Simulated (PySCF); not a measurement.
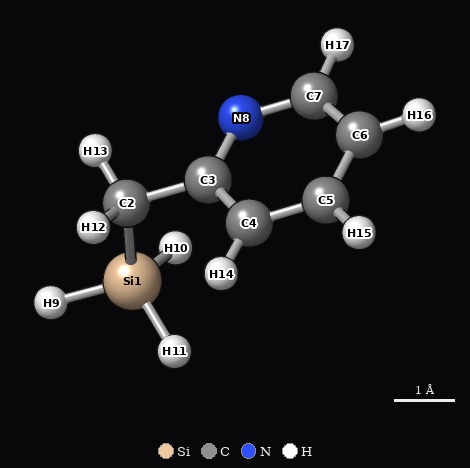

The structure as given in the input (ball-and-stick view, seen at an oblique angle; atoms are numbered from 1 in the order of the input). Bond lengths as drawn: C–C 1.38 to 1.49 Å, C–H 1.08 to 1.09 Å, C–N 1.32 to 1.33 Å, C–Si 1.91 Å and H–Si 1.46 to 1.47 Å.

**Two runs on C$_{6}$H$_{9}$NSi**

System: C$_{6}$H$_{9}$NSi.
Method of the first run: TDA PBE0/cc-pVDZ, vertical, gas phase, core orbitals frozen in the response (PySCF 2.14.0).

The geometry comes from this level: GFN2-xTB. Text and figures count atoms from 1; the logs count them from 0 in places.

## The input, the first run
```
{"job": {"kind": "uv", "xc": "PBE0", "basis": "cc-pVDZ", "nstates": 6, "ntriplets": 2, "tda": true}, "charge": 0, "multiplicity": 1}
Si     2.591068     0.288944     0.731396
C      1.432811     0.033232    -0.767791
C      0.016998     0.027660    -0.318843
C     -0.598903    -1.143948     0.123210
C     -1.908006    -1.090133     0.560449
C     -2.567758     0.130773     0.549089
C     -1.870308     1.238979     0.098413
N     -0.618289     1.194502    -0.320875
H      3.971529     0.269222     0.242208
H      2.286157     1.560876     1.379538
H      2.387973    -0.814287     1.675257
H      1.675378    -0.905974    -1.264061
H      1.579685     0.847057    -1.475809
H     -0.052394    -2.075477     0.117544
H     -2.408291    -1.984093     0.906156
H     -3.591016     0.217205     0.879613
H     -2.333633     2.217494     0.067875
```

The first line tells a small driver script what to run in PySCF; the rest is the geometry in Å.

Launched with:
```bash
OMP_NUM_THREADS=1 python <driver script> task.json out
```

Hardware: 1 CPU thread, shared host.

## Output (the first run)
```
coarse grid: 14784 points
cycle   1  E = -577.7869716061  dE =  1.239e+00  |g| = 3.771e-01  |ddm| = 7.894e+00
cycle   2  E = -577.7833968087  dE =  3.575e-03  |g| = 4.156e-01  |ddm| = 1.574e+00
cycle   3  E = -577.8252460971  dE = -4.185e-02  |g| = 7.312e-02  |ddm| = 7.510e-01
cycle   4  E = -577.8260474504  dE = -8.014e-04  |g| = 4.069e-02  |ddm| = 1.430e-01
cycle   5  E = -577.8264482820  dE = -4.008e-04  |g| = 8.510e-03  |ddm| = 6.739e-02
cycle   6  E = -577.8264665194  dE = -1.824e-05  |g| = 3.085e-03  |ddm| = 1.785e-02
cycle   7  E = -577.8264690495  dE = -2.530e-06  |g| = 4.488e-04  |ddm| = 5.013e-03
final grid: 138520 points
cycle   8  E = -577.8417870458  dE = -2.904e-05  |g| = 7.204e-03  |ddm| = 6.843e-02
cycle   9  E = -577.8417842766  dE =  2.769e-06  |g| = 8.001e-03  |ddm| = 2.915e-02
cycle  10  E = -577.8418014431  dE = -1.717e-05  |g| = 1.363e-03  |ddm| = 1.516e-02
cycle  11  E = -577.8418019360  dE = -4.930e-07  |g| = 2.788e-04  |ddm| = 2.329e-03
cycle  12  E = -577.8418019557  dE = -1.962e-08  |g| = 6.700e-05  |ddm| = 4.853e-04
cycle  13  E = -577.8418019565  dE = -8.716e-10  |g| = 3.460e-05  |ddm| = 1.487e-04
cycle  14  E = -577.8418019568  dE = -2.876e-10  |g| = 9.201e-06  |ddm| = 5.891e-05
converged SCF energy = -577.8418019568

Static polarisability (au): isotropic 91.131, principal 58.912 91.018 123.462

Singlet excitations
state   eV       nm        f      main configurations
  1   5.0050    247.7   0.00569   H-1->L 0.87, H->L 0.11
  2   5.2196    237.5   0.00189   H-1->L+1 0.88, H->L+1 0.10
  3   5.5415    223.7   0.06318   H->L 0.65, H-2->L+1 0.24, H-1->L 0.09
  4   6.3569    195.0   0.25952   H->L+1 0.71, H-2->L 0.14, H-1->L+1 0.08
  5   7.2784    170.3   0.03320   H->L+2 0.94
  6   7.4041    167.5   0.08288   H-1->L+2 0.47, H-2->L+1 0.19, H-3->L 0.19

Triplet excitations (Tamm-Dancoff, eV): 4.1897 4.2542
```

The input of the second run differs as follows (lines with − go, lines with + come):
```diff
-"xc": "PBE0"
-"basis": "cc-pVDZ"
-"nstates": 6
+"xc": "HF"
+"basis": "def2-SVPD"
+"nstates": 25
+"scf": {"guess": "atom"}
```

How does the second run compare with the first run?

The total energies belong to different models, so their difference says nothing on which is more stable or more accurate. The HOMO goes from −6.99 to −9.02 eV. The LUMO goes from −0.48 to 2.47 eV. The dipole moment goes from 1.67 to 1.88 D. The lowest excitation goes from 5.00 to 6.05 eV. The strongest computed line goes from 6.36 to 8.19 eV (the strongest in each run, whichever transition that is). The method changes from PBE0 to HF. The SCF takes 12 iterations against 14. The basis functions go from 161 to 236.

## Output (the second run)
```
final grid: 138520 points
cycle   1  E = -575.3950146114  dE =  4.113e+00  |g| = 6.437e-01  |ddm| = 8.554e+00
cycle   2  E = -575.5189580176  dE = -1.239e-01  |g| = 2.552e-01  |ddm| = 3.220e+00
cycle   3  E = -575.5355889136  dE = -1.663e-02  |g| = 9.717e-02  |ddm| = 1.571e+00
cycle   4  E = -575.5383704848  dE = -2.782e-03  |g| = 2.852e-02  |ddm| = 4.862e-01
cycle   5  E = -575.5385991577  dE = -2.287e-04  |g| = 5.366e-03  |ddm| = 2.094e-01
cycle   6  E = -575.5386174516  dE = -1.829e-05  |g| = 2.151e-03  |ddm| = 4.269e-02
cycle   7  E = -575.5386202495  dE = -2.798e-06  |g| = 9.082e-04  |ddm| = 2.346e-02
cycle   8  E = -575.5386208361  dE = -5.866e-07  |g| = 3.209e-04  |ddm| = 9.805e-03
cycle   9  E = -575.5386209608  dE = -1.247e-07  |g| = 1.528e-04  |ddm| = 2.156e-03
cycle  10  E = -575.5386209887  dE = -2.789e-08  |g| = 6.748e-05  |ddm| = 1.039e-03
cycle  11  E = -575.5386209943  dE = -5.650e-09  |g| = 2.525e-05  |ddm| = 4.032e-04
cycle  12  E = -575.5386209949  dE = -6.046e-10  |g| = 9.161e-06  |ddm| = 1.561e-04
converged SCF energy = -575.5386209949

Static polarisability (au): isotropic 96.712, principal 72.184 95.179 122.772

Singlet excitations
state   eV       nm        f      main configurations
  1   6.0498    204.9   0.13094   H->L+1 0.49, H->L+2 0.24, H-1->L+4 0.14
  2   6.3176    196.3   0.00867   H-2->L+1 0.51, H-2->L+2 0.25
  3   6.4404    192.5   0.08981   H->L+4 0.56, H-1->L+1 0.16, H-1->L+2 0.08
  4   7.2666    170.6   0.00725   H->L 0.34, H->L+2 0.25, H->L+1 0.24
  5   7.3715    168.2   0.00323   H-2->L+4 0.76
  6   7.9687    155.6   0.03286   H->L+3 0.53, H->L+5 0.14
  7   8.1905    151.4   1.18693   H-1->L+1 0.36, H-1->L+2 0.20, H->L+4 0.19
  8   8.3095    149.2   0.03864   H->L+5 0.36, H->L+7 0.24, H->L+3 0.13
  9   8.3851    147.9   0.62084   H-1->L+4 0.50, H->L+1 0.10
 10   8.4937    146.0   0.04057   H->L+7 0.25, H->L+5 0.23, H->L 0.11
 11   8.5811    144.5   0.02163   H-1->L 0.21, H-1->L+2 0.17, H->L+5 0.17
 12   8.8056    140.8   0.06091   H->L+2 0.24, H->L 0.21, H->L+7 0.14
 13   9.0949    136.3   0.01309   H->L+6 0.61, H->L+7 0.10
 14   9.3187    133.0   0.01556   H->L+8 0.66
 15   9.3987    131.9   0.01821   H-2->L 0.23, H-2->L+5 0.14, H-2->L+2 0.14
 16   9.4561    131.1   0.00326   H-1->L+5 0.38, H-6->L+1 0.09, H->L+9 0.08
 17   9.4759    130.8   0.00239   H-1->L+5 0.21, H-6->L+1 0.16
 18   9.4855    130.7   0.02829   H->L+9 0.50, H-1->L+3 0.10
 19   9.6382    128.6   0.03525   H->L+10 0.49
 20   9.7630    127.0   0.00154   H->L+11 0.46
 21   9.8199    126.3   0.02369   H-1->L+3 0.41, H->L+9 0.12
 22   9.9769    124.3   0.00692   H-6->L+4 0.16, H->L+11 0.09
 23   9.9873    124.1   0.01507   H-4->L+3 0.10
 24  10.0552    123.3   0.04146   H-1->L+7 0.21, H-1->L 0.14, H-1->L+5 0.09
 25  10.1203    122.5   0.01980   H-5->L+3 0.15, H-6->L+4 0.11

Triplet excitations (Tamm-Dancoff, eV): 3.6404 4.5753
```

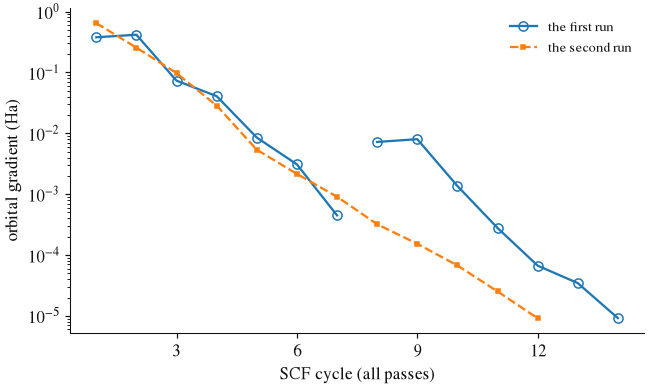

Convergence of the two runs: orbital gradient against the SCF cycle. A break in a curve parts two SCF passes (coarse and final grid). The first run takes 14 cycles in all, and the second run takes 12.

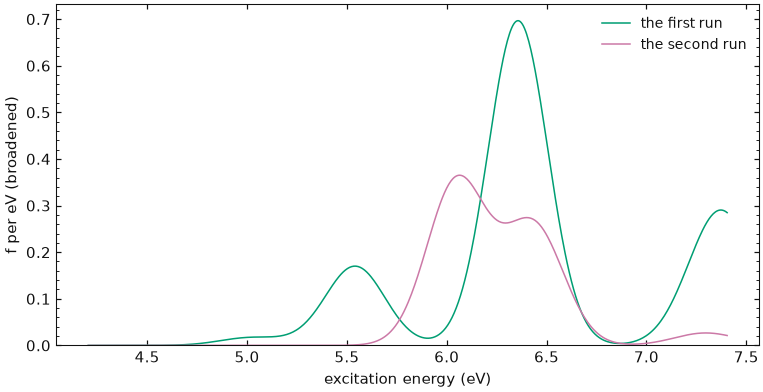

Absorption of the two runs from their computed states, each broadened by a Gaussian of 0.35 eV full width; the range ends where the shorter list of states ends.

## The two runs side by side

```csv
quantity,the first run,the second run
outcome,converged,converged
total energy (hartree),−577.841802,−575.538621
HOMO (eV),−6.99,−9.02
LUMO (eV),−0.48,2.47
dipole moment (D),1.67,1.88
lowest excitation (eV),5.00,6.05
SCF iterations,14,12
strongest computed line (eV),6.36,8.19
basis functions,161,236
wall time (shared host),21 s,23 s
```

Hardware for the timed runs behind this: one thread of Arm Neoverse V1. The machines were shared with other jobs.
